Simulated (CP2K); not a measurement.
**A workflow on BSi3H8 (SMILES [SiH2]B([SiH3])[SiH3])**

We compute a geometry optimisation (GFN2-xTB), then molecular dynamics (GFN2-xTB) of BSi3H8. 

The results are computed with CP2K 2026.2.

3 further runs of the same task are left out: 3 set aside as unsound or not needed.

## 1. The system as given

BSi3H8: 12 atoms, total charge 0, spin state doublet. SMILES: `[SiH2]B([SiH3])[SiH3]`. The shape is that of a GFN2-xTB optimisation. The run starts from this shape.

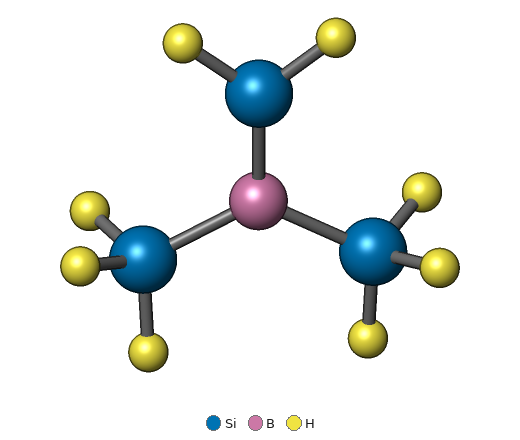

Viewed from a chosen angle; silicon blue, boron pink, hydrogen yellow.

## 2. A structure relaxation at GFN2-xTB (run 1)

molecule.xyz reads:

```xyz
12

Si    -1.299620     1.561230    -0.288680
B     -0.093240     0.136510    -0.018730
Si     0.088250    -0.664660     1.777280
Si     0.947800    -0.561500    -1.545130
H     -1.613540     2.302330    -1.528490
H     -2.178620     2.242150     0.684880
H      1.246310    -1.554990     1.983960
H     -1.074560    -1.492240     2.176120
H      0.195770     0.325200     2.874780
H      1.740720     0.471780    -2.252460
H      0.111210    -1.145530    -2.620060
H      1.929540    -1.620280    -1.243480
```

run.inp reads:

```
&GLOBAL
   PROJECT run
   RUN_TYPE GEO_OPT
   PRINT_LEVEL LOW
&END GLOBAL

&MOTION
   &GEO_OPT
      OPTIMIZER BFGS
      MAX_ITER 100
      MAX_FORCE 4.5E-04
      RMS_FORCE 3.0E-04
   &END GEO_OPT
   &PRINT
      &TRAJECTORY
         &EACH
            GEO_OPT 1
         &END EACH
      &END TRAJECTORY
      &FORCES ON
         &EACH
            GEO_OPT 1
         &END EACH
      &END FORCES
      &RESTART OFF
      &END RESTART
      &RESTART_HISTORY OFF
      &END RESTART_HISTORY
   &END PRINT
&END MOTION

&FORCE_EVAL
   METHOD QS
   &DFT
      MULTIPLICITY 2
      UNRESTRICTED_KOHN_SHAM T
      &QS
         METHOD XTB
         EPS_DEFAULT 1.0E-10
         &XTB
            GFN_TYPE TBLITE
            &TBLITE
               METHOD GFN2
            &END TBLITE
            CHECK_ATOMIC_CHARGES F
         &END XTB
      &END QS
      &POISSON
         PERIODIC NONE
         POISSON_SOLVER ANALYTIC
      &END POISSON
      &SCF
         SCF_GUESS ATOMIC
         EPS_SCF 1.0E-06
         MAX_SCF 150
         ADDED_MOS 2
         &DIAGONALIZATION
            ALGORITHM STANDARD
         &END DIAGONALIZATION
         &MIXING
            METHOD DIRECT_P_MIXING
            ALPHA 0.4
         &END MIXING
      &END SCF
      &PRINT
         &MOMENTS
            PERIODIC F
            REFERENCE COM
            MAX_MOMENT 1
         &END MOMENTS
         &MULLIKEN OFF
         &END MULLIKEN
         &HIRSHFELD OFF
         &END HIRSHFELD
      &END PRINT
   &END DFT
   &SUBSYS
      &CELL
         ABC 16.1 15.9 17.5
         PERIODIC NONE
      &END CELL
      &TOPOLOGY
         COORD_FILE_NAME molecule.xyz
         COORD_FILE_FORMAT XYZ
         &CENTER_COORDINATES
         &END CENTER_COORDINATES
      &END TOPOLOGY
   &END SUBSYS
&END FORCE_EVAL
```

Command:

```
$ OMP_NUM_THREADS=1 cp2k.psmp -i run.inp -o run.out
```

The log of the run, cut to the lines that bear on the results:

```text
CP2K| version string:                                       CP2K version 2026.2
[...]
 GLOBAL| Method name                                                        CP2K
[...]
 GLOBAL| Run type                                                        GEO_OPT
[...]
                             - Atoms:                                         12
[...]
                             - Spherical basis functions:                     39
[...]
 Number of electrons:                                                         12
[...]
  *** SCF run converged in    19 steps ***
[...]
 ENERGY| Total FORCE_EVAL ( QS ) energy [hartree]            -10.424529326908189
[...]
 OPT| Step number                                                              0
[...]
 OPT| Total energy [hartree]                                      -10.4245293269
[...]
 OPT| Step number                                                              1
[...]
 OPT| Total energy [hartree]                                      -10.4245313636
[...]
 ***                    GEOMETRY OPTIMIZATION COMPLETED                      ***
[...]
  *** SCF run converged in     2 steps ***
[...]
  Fermi energy:                                                -0.30695844800723
[...]
 TB_DIPOLE| Moment [Debye]         -1.46891165       1.80652044      -0.32292598
 TB_DIPOLE| Derivative [a.u.]       0.00000000       0.00000000       0.00000000
 ENERGY| Total FORCE_EVAL ( QS ) energy [hartree]            -10.424531363621888
[...]
```

Run time: 1.2 s. Hardware: 1 thread of Intel Xeon Platinum 8259CL at 2.50GHz (Skylake/Cascade Lake), shared host; peak memory 0.19 GiB.

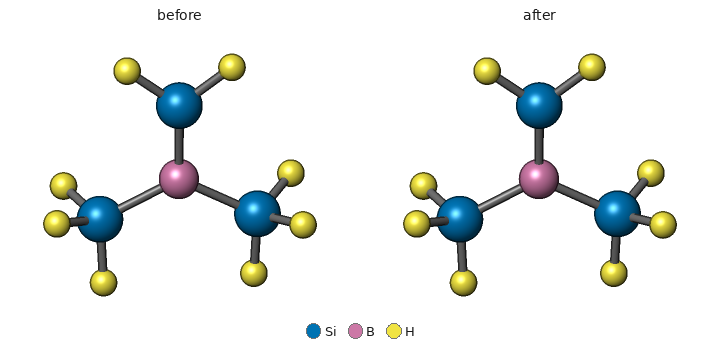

Before and after, at one scale.

After the run. Bond lengths: Si1–B2 1.886 Å, B2–Si3 1.976 Å, B2–Si4 1.976 Å, Si1–H5 1.478 Å, Si1–H6 1.478 Å, Si3–H7 1.475 Å, Si3–H8 1.482 Å, Si3–H9 1.482 Å, Si4–H10 1.482 Å, Si4–H11 1.482 Å, Si4–H12 1.475 Å. Some angles: Si1–B2–Si3 119.7°, Si1–B2–Si4 119.6°, Si3–B2–Si4 120.7°, B2–Si1–H5 129.4°, B2–Si1–H6 129.3°, B2–Si3–H7 116.4°, B2–Si3–H8 113.5°, B2–Si3–H9 114.1°, B2–Si4–H10 113.8°, B2–Si4–H11 113.7°.

## 3. Molecular dynamics at GFN2-xTB (NVE dynamics) (run 2)

molecule.xyz reads:

```xyz
12

Si     6.875012     9.170509     8.333876
B      8.080866     7.746062     8.603850
Si     8.262565     6.943876    10.400577
Si     9.122624     7.047194     7.076854
H      6.560873     9.911326     7.094218
H      5.995893     9.851134     9.307463
H      9.421027     6.054075    10.606825
H      7.099792     6.116448    10.798677
H      8.370603     7.934276    11.497325
H      9.915327     8.080788     6.370265
H      8.285577     6.463344     6.002571
H     10.104339     5.988670     7.379170
```

run.py reads:

```python
import numpy as np
from ase.io import read
from ase.calculators.cp2k import CP2K
from ase import units
from ase.md.verlet import VelocityVerlet
from ase.md.velocitydistribution import MaxwellBoltzmannDistribution, Stationary, ZeroRotation

atoms = read("molecule.xyz")
atoms.set_cell([16.1, 15.9, 17.5])
atoms.center()
cp2k_input = """
&FORCE_EVAL
    METHOD Quickstep
    &DFT
        CHARGE 0
        MULTIPLICITY 2
        UKS T
        # Quickstep
        &QS
            METHOD XTB
            EPS_DEFAULT 1.0E-10
            &XTB
                GFN_TYPE TBLITE
                &TBLITE
                    METHOD GFN2
                &END TBLITE
                CHECK_ATOMIC_CHARGES F
            &END XTB
        &END QS
        # no periodic images
        &POISSON
            PERIODIC NONE
            POISSON_SOLVER ANALYTIC
        &END POISSON
        &SCF
            SCF_GUESS ATOMIC
            EPS_SCF 1.0E-06
            MAX_SCF 150
            ADDED_MOS 2
            &DIAGONALIZATION
                ALGORITHM STANDARD
            &END DIAGONALIZATION
            &MIXING
                METHOD DIRECT_P_MIXING
                ALPHA 0.4
            &END MIXING
        &END SCF
        # extra output
        &PRINT
            &MOMENTS
                PERIODIC F
                REFERENCE COM
                MAX_MOMENT 1
            &END MOMENTS
            &MULLIKEN OFF
            &END MULLIKEN
            &HIRSHFELD OFF
            &END HIRSHFELD
        &END PRINT
    &END DFT
    &SUBSYS
    &END SUBSYS
&END FORCE_EVAL
"""
cp2k = CP2K(command="cp2k.psmp -s", label="calc", inp=cp2k_input, basis_set=None, basis_set_file=None, potential_file=None, pseudo_potential=None, xc=None, cutoff=None, max_scf=None, charge=None, uks=False,
            force_eval_method=None, print_level="LOW", poisson_solver=None, stress_tensor=False)
atoms.calc = cp2k
MaxwellBoltzmannDistribution(atoms, temperature_K=500, rng=np.random.default_rng(365))
Stationary(atoms)
ZeroRotation(atoms)
dyn = VelocityVerlet(atoms, timestep=0.5 * units.fs, trajectory="md.traj")
def report():
    print(f"{dyn.nsteps:4d} {atoms.get_potential_energy():16.6f} {atoms.get_kinetic_energy():10.6f} {atoms.get_temperature():8.1f}")
dyn.attach(report)
print("step   Epot/eV   Ekin/eV   T/K")
dyn.run(80)
```

Command:

```
$ OMP_NUM_THREADS=1 python run.py
```

The log of the run:

```text
run.py:68: DeprecationWarning: Use thermalize_momenta
  MaxwellBoltzmannDistribution(atoms, temperature_K=500, rng=np.random.default_rng(365))
step   Epot/eV   Ekin/eV   T/K
   0      -283.665924   0.622416    401.3
   1      -283.656305   0.612962    395.2
   2      -283.629552   0.586471    378.1
   3      -283.589558   0.546796    352.5
   4      -283.541241   0.498822    321.6
   5      -283.489948   0.447855    288.7
   6      -283.440795   0.398968    257.2
   7      -283.397981   0.356328    229.7
   8      -283.364252   0.322664    208.0
   9      -283.340680   0.299063    192.8
  10      -283.326837   0.285127    183.8
  11      -283.321260   0.279428    180.1
  12      -283.321975   0.280017    180.5
  13      -283.326904   0.284827    183.6
  14      -283.334064   0.291874    188.2
  15      -283.341592   0.299291    193.0
  16      -283.347688   0.305268    196.8
  17      -283.350550   0.308005    198.6
  18      -283.348403   0.305734    197.1
  19      -283.339657   0.296890    191.4
  20      -283.323289   0.280487    180.8
  21      -283.299453   0.256739    165.5
  22      -283.270299   0.227844    146.9
  23      -283.240641   0.198623    128.1
  24      -283.217858   0.176361    113.7
  25      -283.210296   0.169198    109.1
  26      -283.224161   0.183121    118.1
  27      -283.260307   0.218903    141.1
  28      -283.313067   0.271006    174.7
  29      -283.372148   0.329388    212.4
  30      -283.426379   0.383099    247.0
  31      -283.467074   0.423547    273.1
  32      -283.489636   0.446120    287.6
  33      -283.493498   0.450181    290.2
  34      -283.481180   0.438176    282.5
  35      -283.457131   0.414483    267.2
  36      -283.426646   0.384342    247.8
  37      -283.394936   0.352916    227.5
  38      -283.366362   0.324535    209.2
  39      -283.343915   0.302179    194.8
  40      -283.329031   0.287299    185.2
  41      -283.321758   0.279965    180.5
  42      -283.321144   0.279259    180.0
  43      -283.325696   0.283710    182.9
  44      -283.333738   0.291654    188.0
  45      -283.343611   0.301434    194.3
  46      -283.353737   0.311469    200.8
  47      -283.362610   0.320251    206.5
  48      -283.368785   0.326336    210.4
  49      -283.370904   0.328370    211.7
  50      -283.367772   0.325164    209.6
  51      -283.358484   0.315826    203.6
  52      -283.342610   0.299940    193.4
  53      -283.320456   0.277839    179.1
  54      -283.293444   0.250976    161.8
  55      -283.264547   0.222347    143.3
  56      -283.238541   0.196712    126.8
  57      -283.221599   0.180150    116.1
  58      -283.219772   0.178552    115.1
  59      -283.236573   0.195283    125.9
  60      -283.270867   0.229191    147.8
  61      -283.316618   0.274373    176.9
  62      -283.364884   0.322094    207.7
  63      -283.406898   0.363746    234.5
  64      -283.436509   0.393230    253.5
  65      -283.451138   0.407940    263.0
  66      -283.451460   0.408483    263.3
  67      -283.440470   0.397789    256.5
  68      -283.422473   0.380106    245.1
  69      -283.402186   0.360107    232.2
  70      -283.383988   0.342133    220.6
  71      -283.371309   0.329588    212.5
  72      -283.366215   0.324530    209.2
  73      -283.369263   0.327528    211.2
  74      -283.379653   0.337805    217.8
  75      -283.395594   0.353600    228.0
  76      -283.414759   0.372613    240.2
  77      -283.434694   0.392408    253.0
  78      -283.453107   0.410701    264.8
  79      -283.468047   0.425548    274.3
  80      -283.478011   0.435448    280.7
```

calc.out, cut to the lines that bear on the results:

```text
CP2K| version string:                                       CP2K version 2026.2
[...]
 GLOBAL| Method name                                                        CP2K
[...]
 GLOBAL| Run type                                                   ENERGY_FORCE
[...]
 *** WARNING in qs_kind_types.F:2330 :: Information provided in the input ***
 *** file regarding BASIS for KIND <Si> will be ignored!                  ***
 *** WARNING in qs_kind_types.F:2330 :: Information provided in the input ***
 *** file regarding BASIS for KIND <B> will be ignored!                   ***
 *** WARNING in qs_kind_types.F:2330 :: Information provided in the input ***
 *** file regarding BASIS for KIND <H> will be ignored!                   ***
[...]
                             - Atoms:                                         12
[...]
                             - Spherical basis functions:                     39
[...]
 Number of electrons:                                                         12
[...]
  *** SCF run converged in    19 steps ***
[...]
 ENERGY| Total FORCE_EVAL ( QS ) energy [hartree]            -10.424531363737588
[...]
 TB_DIPOLE| Moment [Debye]         -1.74902453       2.22588842      -0.61196243
 TB_DIPOLE| Derivative [a.u.]       0.00000000       0.00000000       0.00000000
 ENERGY| Total FORCE_EVAL ( QS ) energy [hartree]            -10.416258000080241
[...]
  *** SCF run converged in    11 steps ***
[...]
  Fermi energy:                                                -0.31024482553672
[...]
```

Wall time 10 s (1 thread of Intel Xeon Platinum 8259CL at 2.50GHz (Skylake/Cascade Lake), shared host); peak memory 0.19 GiB.

Steps, from the record of the run:

```csv
step,potential energy change (eV),largest force (eV/Å),temperature (K)
0,0.0000,0.0163,401
4,0.1247,1.2242,322
8,0.3017,1.7203,208
12,0.3439,1.5670,181
16,0.3182,1.7826,197
20,0.3426,1.7941,181
24,0.4481,2.2042,114
28,0.3529,2.2736,175
32,0.1763,0.9862,288
36,0.2393,1.1879,248
40,0.3369,1.3716,185
44,0.3322,1.8428,188
48,0.2971,2.3540,210
52,0.3233,2.4431,193
56,0.4274,2.2169,127
60,0.3951,2.3301,148
64,0.2294,1.1388,254
68,0.2435,1.0276,245
72,0.2997,1.2298,209
76,0.2512,1.3419,240
80,0.1879,1.1747,281
```

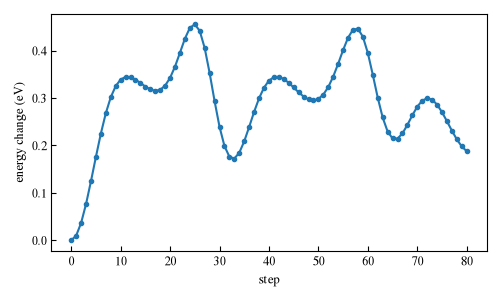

Energy along the run.

## 4. Summary of results

| quantity | value |
| --- | --- |
| run 1, GFN2-xTB: total energy at the end | -10.42453 Eh |
| run 1, GFN2-xTB: dipole moment (from atomic charges alone) | 2.35 D |
| run 2, GFN2-xTB: potential energy of the last frame | -10.41763 Eh |

What this shows: The dipole (run 1, GFN2-xTB) comes from point charges on the atoms alone, without atomic dipoles, so it is partial. The optimisation (run 1, GFN2-xTB) took 1 steps and changed the energy by -0.000 eV. The run spans only 40 fs, so it is not equilibrated: the temperature averages 205 K over its second half, against 401 K at the start, as kinetic energy flows into the vibrations of a start near a minimum.
